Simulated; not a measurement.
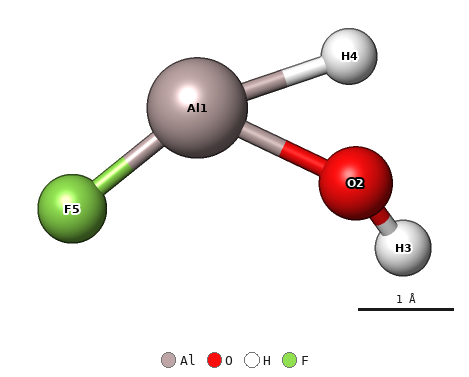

Figure 1. The starting structure (ball-and-stick view, seen on its broad side; atoms are numbered from 1 in the order of the input). Sticks mark near contacts.

# Molecular dynamics, with input and output: AlH₂OF (part 1 of 5)

System: AlH₂OF.
Method: RKS r2SCANh/cc-pVDZ.

It belongs to a series of runs on one base structure; here: dynamics from the highest image of the converged band. Figures and captions count atoms from 1; the log counts them from 0 in places.

Input file
```yaml
crystal:
  periodic: [false, false, false]
  atoms:
    - { symbol: Al, position_ang: [0.213452, 0.200145, -0.4107] }
    - { symbol: O, position_ang: [0.80224, 0.068947, 1.336153] }
    - { symbol: H, position_ang: [0.653325, -0.488973, 2.122999] }
    - { symbol: H, position_ang: [1.710077, -0.168883, 0.332219] }
    - { symbol: F, position_ang: [-1.465495, 0.107366, -0.628273] }
basis:
  gaussian: { orbitals: cc-pVDZ }
hamiltonian:
  xc: r2scanh
md:
  timestep: 0.5
  n_steps: 200
  ensemble: nve
  temperature: 300.0
  initial_velocities: maxwell_boltzmann
  seed: 2332
```

Hardware: 1 thread of Arm Neoverse V1, 24 GiB of memory available, shared host.

Launch command:
```bash
dft run input.yaml --threads 1 --pin off --max-ram 2048MiB --backend cpu --events-out ev --progress --plain --runs-dir out
```

What the program printed
```
Engine: dft, aarch64-unknown-linux-gnu
Functional definition: r2SCANh
  parameter a = 0.1
  parameter k0 = 0.174
  parameter k1 = 0.065
  parameter a1 = 4.9479
  exchange = (1 - a)*r2scan_x(k0 = k0, k1 = k1, a1 = a1) + a*exact_x
  correlation = r2scan_c
588 factors; integrals over basis functions are off by at most 2.9e-4 eV
mean field evaluation 1: about -11383.9740 eV, gradient 6.0e1 eV
mean field evaluation 2: about -11346.4394 eV, gradient 1.4e2 eV
mean field evaluation 4: about -11390.1859 eV, gradient 1.4e1 eV
mean field evaluation 8: about -11390.5667 eV, gradient 1.3e-1 eV
mean field -11390.56672590 eV, -418.5956063734 hartree, gradient 1.6e-5 eV, S^2 0.000000; 0 other end points of the search recorded, 0 dependent functions left out
the calculation of the forces begins
reference -11390.56673636 eV, -418.5956067578 hartree; 16, 16 occupied and 40, 40 virtual orbitals, 588 factors
md step     0: t =     0.00 fs  T =   300.0 K  F+E_penalty+E_count = -11390.56672590 eV  E_kin = 0.116334 eV  conserved = -11390.45039190 eV  (25 SCF iters)
these checks for a lower state are left out or cut short: starts, cluster_reference, orbital_swaps, neighbouring_geometries, increment
588 factors; integrals over basis functions are off by at most 2.9e-4 eV
mean field evaluation 16: about -11390.5640 eV, gradient 4.2e-1 eV
mean field -11390.56679203 eV, -418.5956088035 hartree, gradient 4.3e-5 eV, S^2 0.000000; 0 other end points of the search recorded, 0 dependent functions left out
the calculation of the forces begins
reference -11390.56680248 eV, -418.5956091877 hartree; 16, 16 occupied and 40, 40 virtual orbitals, 588 factors
md step     1: t =     0.50 fs  T =   300.2 K  F+E_penalty+E_count = -11390.56679203 eV  E_kin = 0.116402 eV  conserved = -11390.45038973 eV  (26 SCF iters)
[... from here on the SCF iterations and repeated set-up lines of each step are left out, up to the last step ...]
md step     2: t =     1.00 fs  T =   300.8 K  F+E_penalty+E_count = -11390.56702591 eV  E_kin = 0.116641 eV  conserved = -11390.45038485 eV  (26 SCF iters)
md step     3: t =     1.50 fs  T =   302.0 K  F+E_penalty+E_count = -11390.56750259 eV  E_kin = 0.117125 eV  conserved = -11390.45037726 eV  (25 SCF iters)
md step     4: t =     2.00 fs  T =   304.2 K  F+E_penalty+E_count = -11390.56834079 eV  E_kin = 0.117974 eV  conserved = -11390.45036688 eV  (25 SCF iters)
md step     5: t =     2.50 fs  T =   307.8 K  F+E_penalty+E_count = -11390.56970433 eV  E_kin = 0.119351 eV  conserved = -11390.45035338 eV  (25 SCF iters)
md step     6: t =     3.00 fs  T =   313.2 K  F+E_penalty+E_count = -11390.57180766 eV  E_kin = 0.121472 eV  conserved = -11390.45033605 eV  (25 SCF iters)
md step     7: t =     3.50 fs  T =   321.4 K  F+E_penalty+E_count = -11390.57492768 eV  E_kin = 0.124614 eV  conserved = -11390.45031375 eV  (25 SCF iters)
md step     8: t =     4.00 fs  T =   333.0 K  F+E_penalty+E_count = -11390.57942213 eV  E_kin = 0.129137 eV  conserved = -11390.45028512 eV  (26 SCF iters)
md step     9: t =     4.50 fs  T =   349.4 K  F+E_penalty+E_count = -11390.58575243 eV  E_kin = 0.135504 eV  conserved = -11390.45024854 eV  (26 SCF iters)
md step    10: t =     5.00 fs  T =   372.1 K  F+E_penalty+E_count = -11390.59450835 eV  E_kin = 0.144305 eV  conserved = -11390.45020373 eV  (26 SCF iters)
md step    11: t =     5.50 fs  T =   403.0 K  F+E_penalty+E_count = -11390.60642305 eV  E_kin = 0.156272 eV  conserved = -11390.45015103 eV  (25 SCF iters)
md step    12: t =     6.00 fs  T =   444.3 K  F+E_penalty+E_count = -11390.62237171 eV  E_kin = 0.172278 eV  conserved = -11390.45009375 eV  (25 SCF iters)
md step    13: t =     6.50 fs  T =   498.5 K  F+E_penalty+E_count = -11390.64333158 eV  E_kin = 0.193292 eV  conserved = -11390.45003991 eV  (26 SCF iters)
md step    14: t =     7.00 fs  T =   568.0 K  F+E_penalty+E_count = -11390.67027511 eV  E_kin = 0.220269 eV  conserved = -11390.45000594 eV  (25 SCF iters)
md step    15: t =     7.50 fs  T =   654.8 K  F+E_penalty+E_count = -11390.70394629 eV  E_kin = 0.253925 eV  conserved = -11390.45002125 eV  (25 SCF iters)
md step    16: t =     8.00 fs  T =   759.0 K  F+E_penalty+E_count = -11390.74445733 eV  E_kin = 0.294325 eV  conserved = -11390.45013245 eV  (25 SCF iters)
md step    17: t =     8.50 fs  T =   877.5 K  F+E_penalty+E_count = -11390.79065930 eV  E_kin = 0.340261 eV  conserved = -11390.45039824 eV  (25 SCF iters)
md step    18: t =     9.00 fs  T =  1001.9 K  F+E_penalty+E_count = -11390.83937941 eV  E_kin = 0.388519 eV  conserved = -11390.45085997 eV  (25 SCF iters)
md step    19: t =     9.50 fs  T =  1117.9 K  F+E_penalty+E_count = -11390.88496774 eV  E_kin = 0.433494 eV  conserved = -11390.45147363 eV  (26 SCF iters)
md step    20: t =    10.00 fs  T =  1207.2 K  F+E_penalty+E_count = -11390.92013802 eV  E_kin = 0.468127 eV  conserved = -11390.45201121 eV  (26 SCF iters)
md step    21: t =    10.50 fs  T =  1256.6 K  F+E_penalty+E_count = -11390.93934792 eV  E_kin = 0.487288 eV  conserved = -11390.45206017 eV  (25 SCF iters)
md step    22: t =    11.00 fs  T =  1271.5 K  F+E_penalty+E_count = -11390.94439401 eV  E_kin = 0.493065 eV  conserved = -11390.45132879 eV  (25 SCF iters)
md step    23: t =    11.50 fs  T =  1283.0 K  F+E_penalty+E_count = -11390.94769595 eV  E_kin = 0.497505 eV  conserved = -11390.45019070 eV  (25 SCF iters)
md step    24: t =    12.00 fs  T =  1331.9 K  F+E_penalty+E_count = -11390.96620286 eV  E_kin = 0.516500 eV  conserved = -11390.44970254 eV  (25 SCF iters)
md step    25: t =    12.50 fs  T =  1434.3 K  F+E_penalty+E_count = -11391.00671662 eV  E_kin = 0.556193 eV  conserved = -11390.45052358 eV  (24 SCF iters)
md step    26: t =    13.00 fs  T =  1560.8 K  F+E_penalty+E_count = -11391.05728174 eV  E_kin = 0.605251 eV  conserved = -11390.45203049 eV  (25 SCF iters)
md step    27: t =    13.50 fs  T =  1657.8 K  F+E_penalty+E_count = -11391.09592555 eV  E_kin = 0.642879 eV  conserved = -11390.45304612 eV  (25 SCF iters)
md step    28: t =    14.00 fs  T =  1687.0 K  F+E_penalty+E_count = -11391.10722597 eV  E_kin = 0.654185 eV  conserved = -11390.45304140 eV  (25 SCF iters)
md step    29: t =    14.50 fs  T =  1645.8 K  F+E_penalty+E_count = -11391.09048584 eV  E_kin = 0.638204 eV  conserved = -11390.45228146 eV  (24 SCF iters)
md step    30: t =    15.00 fs  T =  1561.0 K  F+E_penalty+E_count = -11391.05659408 eV  E_kin = 0.605319 eV  conserved = -11390.45127506 eV  (26 SCF iters)
md step    31: t =    15.50 fs  T =  1470.8 K  F+E_penalty+E_count = -11391.02074449 eV  E_kin = 0.570362 eV  conserved = -11390.45038234 eV  (26 SCF iters)
md step    32: t =    16.00 fs  T =  1410.8 K  F+E_penalty+E_count = -11390.99684902 eV  E_kin = 0.547093 eV  conserved = -11390.44975573 eV  (25 SCF iters)
md step    33: t =    16.50 fs  T =  1406.6 K  F+E_penalty+E_count = -11390.99489720 eV  E_kin = 0.545468 eV  conserved = -11390.44942912 eV  (25 SCF iters)
md step    34: t =    17.00 fs  T =  1471.8 K  F+E_penalty+E_count = -11391.02016284 eV  E_kin = 0.570753 eV  conserved = -11390.44940996 eV  (25 SCF iters)
md step    35: t =    17.50 fs  T =  1607.1 K  F+E_penalty+E_count = -11391.07294366 eV  E_kin = 0.623215 eV  conserved = -11390.44972832 eV  (25 SCF iters)
md step    36: t =    18.00 fs  T =  1799.2 K  F+E_penalty+E_count = -11391.14811195 eV  E_kin = 0.697676 eV  conserved = -11390.45043600 eV  (24 SCF iters)
md step    37: t =    18.50 fs  T =  2019.1 K  F+E_penalty+E_count = -11391.23451787 eV  E_kin = 0.782969 eV  conserved = -11390.45154851 eV  (24 SCF iters)
md step    38: t =    19.00 fs  T =  2223.6 K  F+E_penalty+E_count = -11391.31518663 eV  E_kin = 0.862276 eV  conserved = -11390.45291034 eV  (25 SCF iters)
md step    39: t =    19.50 fs  T =  2363.0 K  F+E_penalty+E_count = -11391.37033391 eV  E_kin = 0.916322 eV  conserved = -11390.45401176 eV  (25 SCF iters)
md step    40: t =    20.00 fs  T =  2402.5 K  F+E_penalty+E_count = -11391.38561101 eV  E_kin = 0.931630 eV  conserved = -11390.45398063 eV  (25 SCF iters)
md step    41: t =    20.50 fs  T =  2353.3 K  F+E_penalty+E_count = -11391.36478957 eV  E_kin = 0.912571 eV  conserved = -11390.45221852 eV  (25 SCF iters)
md step    42: t =    21.00 fs  T =  2287.7 K  F+E_penalty+E_count = -11391.33675800 eV  E_kin = 0.887129 eV  conserved = -11390.44962879 eV  (24 SCF iters)
md step    43: t =    21.50 fs  T =  2299.8 K  F+E_penalty+E_count = -11391.34042197 eV  E_kin = 0.891832 eV  conserved = -11390.44858956 eV  (25 SCF iters)
md step    44: t =    22.00 fs  T =  2425.2 K  F+E_penalty+E_count = -11391.39072136 eV  E_kin = 0.940442 eV  conserved = -11390.45027915 eV  (24 SCF iters)
md step    45: t =    22.50 fs  T =  2603.5 K  F+E_penalty+E_count = -11391.46256389 eV  E_kin = 1.009567 eV  conserved = -11390.45299699 eV  (24 SCF iters)
md step    46: t =    23.00 fs  T =  2733.3 K  F+E_penalty+E_count = -11391.51437935 eV  E_kin = 1.059924 eV  conserved = -11390.45445514 eV  (25 SCF iters)
md step    47: t =    23.50 fs  T =  2752.3 K  F+E_penalty+E_count = -11391.52138105 eV  E_kin = 1.067279 eV  conserved = -11390.45410243 eV  (24 SCF iters)
md step    48: t =    24.00 fs  T =  2663.9 K  F+E_penalty+E_count = -11391.48572992 eV  E_kin = 1.033006 eV  conserved = -11390.45272364 eV  (24 SCF iters)
md step    49: t =    24.50 fs  T =  2515.0 K  F+E_penalty+E_count = -11391.42646582 eV  E_kin = 0.975258 eV  conserved = -11390.45120752 eV  (24 SCF iters)
md step    50: t =    25.00 fs  T =  2362.6 K  F+E_penalty+E_count = -11391.36621516 eV  E_kin = 0.916176 eV  conserved = -11390.45003952 eV  (25 SCF iters)
md step    51: t =    25.50 fs  T =  2253.3 K  F+E_penalty+E_count = -11391.32313864 eV  E_kin = 0.873774 eV  conserved = -11390.44936449 eV  (25 SCF iters)
md step    52: t =    26.00 fs  T =  2214.8 K  F+E_penalty+E_count = -11391.30802000 eV  E_kin = 0.858845 eV  conserved = -11390.44917506 eV  (25 SCF iters)
md step    53: t =    26.50 fs  T =  2255.1 K  F+E_penalty+E_count = -11391.32394468 eV  E_kin = 0.874499 eV  conserved = -11390.44944538 eV  (24 SCF iters)
md step    54: t =    27.00 fs  T =  2363.2 K  F+E_penalty+E_count = -11391.36657746 eV  E_kin = 0.916401 eV  conserved = -11390.45017665 eV  (24 SCF iters)
md step    55: t =    27.50 fs  T =  2509.2 K  F+E_penalty+E_count = -11391.42434913 eV  E_kin = 0.973007 eV  conserved = -11390.45134166 eV  (24 SCF iters)
md step    56: t =    28.00 fs  T =  2647.6 K  F+E_penalty+E_count = -11391.47940608 eV  E_kin = 1.026690 eV  conserved = -11390.45271568 eV  (25 SCF iters)
md step    57: t =    28.50 fs  T =  2728.6 K  F+E_penalty+E_count = -11391.51176551 eV  E_kin = 1.058095 eV  conserved = -11390.45367024 eV  (25 SCF iters)
md step    58: t =    29.00 fs  T =  2723.2 K  F+E_penalty+E_count = -11391.50926638 eV  E_kin = 1.056009 eV  conserved = -11390.45325778 eV  (25 SCF iters)
md step    59: t =    29.50 fs  T =  2655.6 K  F+E_penalty+E_count = -11391.48091587 eV  E_kin = 1.029785 eV  conserved = -11390.45113055 eV  (24 SCF iters)
md step    60: t =    30.00 fs  T =  2607.3 K  F+E_penalty+E_count = -11391.45983547 eV  E_kin = 1.011041 eV  conserved = -11390.44879409 eV  (24 SCF iters)
md step    61: t =    30.50 fs  T =  2659.8 K  F+E_penalty+E_count = -11391.48016298 eV  E_kin = 1.031429 eV  conserved = -11390.44873413 eV  (23 SCF iters)
md step    62: t =    31.00 fs  T =  2814.6 K  F+E_penalty+E_count = -11391.54262788 eV  E_kin = 1.091427 eV  conserved = -11390.45120100 eV  (24 SCF iters)
md step    63: t =    31.50 fs  T =  2985.2 K  F+E_penalty+E_count = -11391.61135391 eV  E_kin = 1.157585 eV  conserved = -11390.45376924 eV  (24 SCF iters)
md step    64: t =    32.00 fs  T =  3075.8 K  F+E_penalty+E_count = -11391.64729409 eV  E_kin = 1.192747 eV  conserved = -11390.45454699 eV  (24 SCF iters)
md step    65: t =    32.50 fs  T =  3049.6 K  F+E_penalty+E_count = -11391.63627023 eV  E_kin = 1.182568 eV  conserved = -11390.45370210 eV  (24 SCF iters)
md step    66: t =    33.00 fs  T =  2930.6 K  F+E_penalty+E_count = -11391.58872137 eV  E_kin = 1.136430 eV  conserved = -11390.45229130 eV  (24 SCF iters)
md step    67: t =    33.50 fs  T =  2769.7 K  F+E_penalty+E_count = -11391.52508758 eV  E_kin = 1.074019 eV  conserved = -11390.45106837 eV  (24 SCF iters)
md step    68: t =    34.00 fs  T =  2614.6 K  F+E_penalty+E_count = -11391.46415597 eV  E_kin = 1.013893 eV  conserved = -11390.45026287 eV  (23 SCF iters)
md step    69: t =    34.50 fs  T =  2498.7 K  F+E_penalty+E_count = -11391.41879646 eV  E_kin = 0.968961 eV  conserved = -11390.44983579 eV  (23 SCF iters)
md step    70: t =    35.00 fs  T =  2440.2 K  F+E_penalty+E_count = -11391.39596774 eV  E_kin = 0.946242 eV  conserved = -11390.44972576 eV  (24 SCF iters)
md step    71: t =    35.50 fs  T =  2443.3 K  F+E_penalty+E_count = -11391.39741305 eV  E_kin = 0.947467 eV  conserved = -11390.44994595 eV  (23 SCF iters)
md step    72: t =    36.00 fs  T =  2498.7 K  F+E_penalty+E_count = -11391.41950215 eV  E_kin = 0.968942 eV  conserved = -11390.45055997 eV  (23 SCF iters)
md step    73: t =    36.50 fs  T =  2581.2 K  F+E_penalty+E_count = -11391.45253572 eV  E_kin = 1.000955 eV  conserved = -11390.45158024 eV  (24 SCF iters)
md step    74: t =    37.00 fs  T =  2651.7 K  F+E_penalty+E_count = -11391.48108323 eV  E_kin = 1.028283 eV  conserved = -11390.45280046 eV  (24 SCF iters)
md step    75: t =    37.50 fs  T =  2667.0 K  F+E_penalty+E_count = -11391.48784203 eV  E_kin = 1.034222 eV  conserved = -11390.45361987 eV  (24 SCF iters)
md step    76: t =    38.00 fs  T =  2604.7 K  F+E_penalty+E_count = -11391.46320624 eV  E_kin = 1.010068 eV  conserved = -11390.45313839 eV  (24 SCF iters)
md step    77: t =    38.50 fs  T =  2493.8 K  F+E_penalty+E_count = -11391.41804936 eV  E_kin = 0.967053 eV  conserved = -11390.45099602 eV  (25 SCF iters)
md step    78: t =    39.00 fs  T =  2419.6 K  F+E_penalty+E_count = -11391.38684332 eV  E_kin = 0.938271 eV  conserved = -11390.44857193 eV  (23 SCF iters)
md step    79: t =    39.50 fs  T =  2469.2 K  F+E_penalty+E_count = -11391.40583201 eV  E_kin = 0.957507 eV  conserved = -11390.44832492 eV  (23 SCF iters)
md step    80: t =    40.00 fs  T =  2649.7 K  F+E_penalty+E_count = -11391.47826995 eV  E_kin = 1.027512 eV  conserved = -11390.45075808 eV  (23 SCF iters)
md step    81: t =    40.50 fs  T =  2873.2 K  F+E_penalty+E_count = -11391.56775951 eV  E_kin = 1.114152 eV  conserved = -11390.45360791 eV  (24 SCF iters)
md step    82: t =    41.00 fs  T =  3030.5 K  F+E_penalty+E_count = -11391.62996259 eV  E_kin = 1.175182 eV  conserved = -11390.45478050 eV  (23 SCF iters)
md step    83: t =    41.50 fs  T =  3067.8 K  F+E_penalty+E_count = -11391.64380661 eV  E_kin = 1.189637 eV  conserved = -11390.45416997 eV  (24 SCF iters)
md step    84: t =    42.00 fs  T =  2998.0 K  F+E_penalty+E_count = -11391.61534111 eV  E_kin = 1.162583 eV  conserved = -11390.45275794 eV  (24 SCF iters)
md step    85: t =    42.50 fs  T =  2870.2 K  F+E_penalty+E_count = -11391.56440151 eV  E_kin = 1.113019 eV  conserved = -11390.45138241 eV  (24 SCF iters)
md step    86: t =    43.00 fs  T =  2737.0 K  F+E_penalty+E_count = -11391.51175322 eV  E_kin = 1.061359 eV  conserved = -11390.45039372 eV  (24 SCF iters)
md step    87: t =    43.50 fs  T =  2638.4 K  F+E_penalty+E_count = -11391.47295353 eV  E_kin = 1.023114 eV  conserved = -11390.44983973 eV  (24 SCF iters)
md step    88: t =    44.00 fs  T =  2597.4 K  F+E_penalty+E_count = -11391.45690842 eV  E_kin = 1.007201 eV  conserved = -11390.44970747 eV  (24 SCF iters)
md step    89: t =    44.50 fs  T =  2619.2 K  F+E_penalty+E_count = -11391.46571660 eV  E_kin = 1.015681 eV  conserved = -11390.45003550 eV  (24 SCF iters)
md step    90: t =    45.00 fs  T =  2690.2 K  F+E_penalty+E_count = -11391.49409549 eV  E_kin = 1.043207 eV  conserved = -11390.45088819 eV  (24 SCF iters)
md step    91: t =    45.50 fs  T =  2776.2 K  F+E_penalty+E_count = -11391.52877727 eV  E_kin = 1.076568 eV  conserved = -11390.45220974 eV  (23 SCF iters)
md step    92: t =    46.00 fs  T =  2827.7 K  F+E_penalty+E_count = -11391.55011187 eV  E_kin = 1.096534 eV  conserved = -11390.45357769 eV  (24 SCF iters)
md step    93: t =    46.50 fs  T =  2798.8 K  F+E_penalty+E_count = -11391.53935746 eV  E_kin = 1.085320 eV  conserved = -11390.45403796 eV  (24 SCF iters)
md step    94: t =    47.00 fs  T =  2683.3 K  F+E_penalty+E_count = -11391.49312628 eV  E_kin = 1.040528 eV  conserved = -11390.45259793 eV  (23 SCF iters)
md step    95: t =    47.50 fs  T =  2544.1 K  F+E_penalty+E_count = -11391.43630748 eV  E_kin = 0.986567 eV  conserved = -11390.44974080 eV  (23 SCF iters)
md step    96: t =    48.00 fs  T =  2486.5 K  F+E_penalty+E_count = -11391.41233330 eV  E_kin = 0.964230 eV  conserved = -11390.44810318 eV  (24 SCF iters)
md step    97: t =    48.50 fs  T =  2567.2 K  F+E_penalty+E_count = -11391.44508860 eV  E_kin = 0.995512 eV  conserved = -11390.44957671 eV  (24 SCF iters)
md step    98: t =    49.00 fs  T =  2735.6 K  F+E_penalty+E_count = -11391.51326695 eV  E_kin = 1.060807 eV  conserved = -11390.45246021 eV  (24 SCF iters)
md step    99: t =    49.50 fs  T =  2887.3 K  F+E_penalty+E_count = -11391.57361076 eV  E_kin = 1.119624 eV  conserved = -11390.45398646 eV  (24 SCF iters)
md step   100: t =    50.00 fs  T =  2956.9 K  F+E_penalty+E_count = -11391.60028845 eV  E_kin = 1.146634 eV  conserved = -11390.45365417 eV  (23 SCF iters)
md step   101: t =    50.50 fs  T =  2945.2 K  F+E_penalty+E_count = -11391.59470476 eV  E_kin = 1.142093 eV  conserved = -11390.45261136 eV  (23 SCF iters)
md step   102: t =    51.00 fs  T =  2885.5 K  F+E_penalty+E_count = -11391.57070175 eV  E_kin = 1.118951 eV  conserved = -11390.45175043 eV  (23 SCF iters)
md step   103: t =    51.50 fs  T =  2810.7 K  F+E_penalty+E_count = -11391.54114236 eV  E_kin = 1.089947 eV  conserved = -11390.45119563 eV  (23 SCF iters)
md step   104: t =    52.00 fs  T =  2744.1 K  F+E_penalty+E_count = -11391.51490701 eV  E_kin = 1.064120 eV  conserved = -11390.45078730 eV  (23 SCF iters)
md step   105: t =    52.50 fs  T =  2702.7 K  F+E_penalty+E_count = -11391.49852572 eV  E_kin = 1.048035 eV  conserved = -11390.45049058 eV  (23 SCF iters)
md step   106: t =    53.00 fs  T =  2697.6 K  F+E_penalty+E_count = -11391.49650568 eV  E_kin = 1.046069 eV  conserved = -11390.45043683 eV  (23 SCF iters)
md step   107: t =    53.50 fs  T =  2729.9 K  F+E_penalty+E_count = -11391.50940327 eV  E_kin = 1.058609 eV  conserved = -11390.45079445 eV  (23 SCF iters)
md step   108: t =    54.00 fs  T =  2784.6 K  F+E_penalty+E_count = -11391.53143458 eV  E_kin = 1.079805 eV  conserved = -11390.45162929 eV  (23 SCF iters)
md step   109: t =    54.50 fs  T =  2829.1 K  F+E_penalty+E_count = -11391.54981951 eV  E_kin = 1.097055 eV  conserved = -11390.45276448 eV  (24 SCF iters)
md step   110: t =    55.00 fs  T =  2822.1 K  F+E_penalty+E_count = -11391.54799853 eV  E_kin = 1.094337 eV  conserved = -11390.45366168 eV  (23 SCF iters)
md step   111: t =    55.50 fs  T =  2735.3 K  F+E_penalty+E_count = -11391.51420395 eV  E_kin = 1.060687 eV  conserved = -11390.45351697 eV  (24 SCF iters)
md step   112: t =    56.00 fs  T =  2582.0 K  F+E_penalty+E_count = -11391.45315024 eV  E_kin = 1.001236 eV  conserved = -11390.45191462 eV  (23 SCF iters)
md step   113: t =    56.50 fs  T =  2426.8 K  F+E_penalty+E_count = -11391.39081515 eV  E_kin = 0.941065 eV  conserved = -11390.44975050 eV  (24 SCF iters)
md step   114: t =    57.00 fs  T =  2349.9 K  F+E_penalty+E_count = -11391.36015096 eV  E_kin = 0.911258 eV  conserved = -11390.44889283 eV  (23 SCF iters)
md step   115: t =    57.50 fs  T =  2383.6 K  F+E_penalty+E_count = -11391.37434844 eV  E_kin = 0.924302 eV  conserved = -11390.45004630 eV  (24 SCF iters)
```

The r2SCANh/cc-pVDZ dynamics run behind this (5 atoms in its input) needed 7.4 min of wall time on one thread of Arm Neoverse V1. The machine was shared, so the time is rough. The program was a development build.
